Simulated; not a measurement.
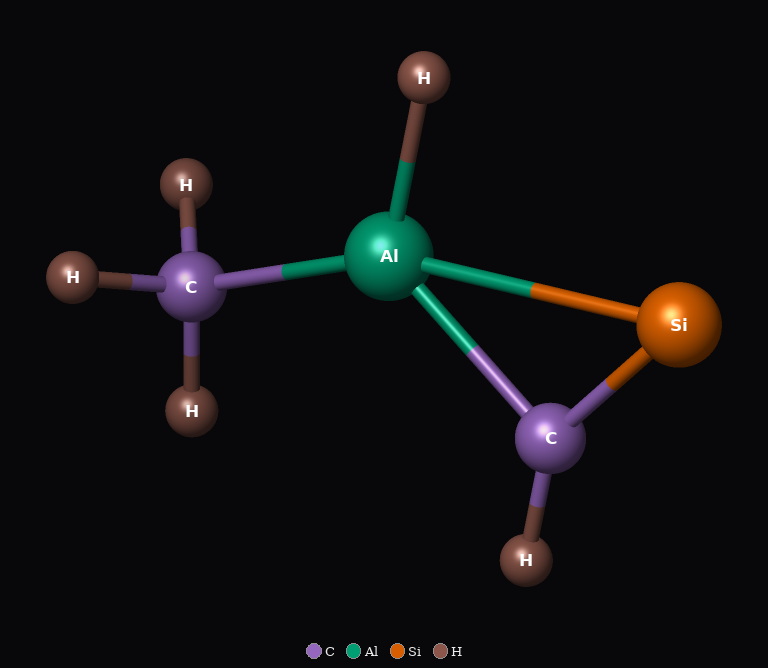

Computed geometry: PBE-D4/def2-SVP optimisation. No frequency run is at hand to confirm it as a minimum. Properties computed with RKS PBE-D4/def2-SVP.

Give the dispersion correction at this level.

Answer. −18.5 kJ/mol.

Give the dipole moment at this level.

Answer. 1.16 D.

Cost: the run behind this (9 atoms in its input) needed 64 s of wall time on 2 threads of Arm Neoverse V2. The host was shared, so the time is rough. The program was a development build.
